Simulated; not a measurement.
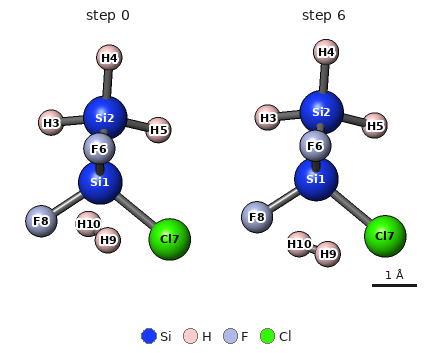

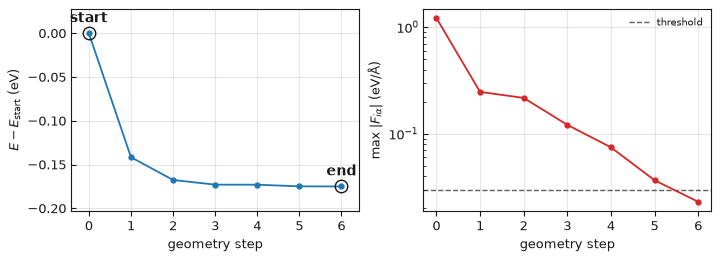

First and last geometry of a relaxation of Si2H5ClF2, with the history of the run. The picture is a ball-and-stick view, seen from a free direction.

The run was meant to prepare an end point of a later path (reaction) calculation, from a guessed geometry; whether the relaxed structure still is that end point isn't judged here.

All numbers below come from an electronic-structure code, RKS PBE0/def2-SVP.

The input:
```yaml
crystal:
  periodic: [false, false, false]
  atoms:
    - { symbol: Si, position_ang: [0.181608, -0.065795, 0.141152] }
    - { symbol: Si, position_ang: [0.122596, -0.03282, 2.395975] }
    - { symbol: H, position_ang: [-0.846532, -1.064369, 2.876935] }
    - { symbol: H, position_ang: [1.494764, -0.356999, 2.899644] }
    - { symbol: H, position_ang: [-0.284807, 1.325984, 2.864757] }
    - { symbol: F, position_ang: [1.651545, -0.490277, -0.375154] }
    - { symbol: Cl, position_ang: [-0.237638, 1.747419, -0.727409] }
    - { symbol: F, position_ang: [-0.835203, -1.147737, -0.48954] }
    - { symbol: H, position_ang: [-2.218972, 0.768649, 0.949243] }
    - { symbol: H, position_ang: [-2.362161, 0.325846, 1.498096] }
basis:
  gaussian: { orbitals: def2-SVP }
hamiltonian:
  xc: pbe0
relax:
  f_tol: 0.03
  max_steps: 50
```

Command:
```bash
dft run input.yaml --threads 2 --pin off --max-ram 3072MiB --backend cpu --events-out ev --progress --plain --runs-dir out
```

Q: Read the history and describe the run.

A: It converged. After 6 geometry steps the energy has fallen by 0.175 eV. Largest force component: 1.2 eV/Å at the start, 0.023 eV/Å at the end. The atom that moves furthest after the best rigid fit is H10 (0.58 Å). By element the largest moves are H 0.58 Å, Si 0.16 Å, F 0.15 Å, Cl 0.12 Å. Some distances before and after: Si1–Si2 2.256 → 2.340 Å, H9–H10 0.720 → 0.761 Å, Si1–Cl7 2.054 → 2.048 Å, Si2–H4 1.497 → 1.492 Å. Cost: 28 s on 2 threads of Intel(R) Xeon(R) Platinum 8259CL CPU @ 2.50GHz (Skylake/Cascade Lake), with other jobs on the host, peak memory 0.26 GiB.

Limits of the set-up: the start holds two separate molecules, 2.5 Å apart at their closest, whose relative position is a soft coordinate and is computed without a dispersion correction.
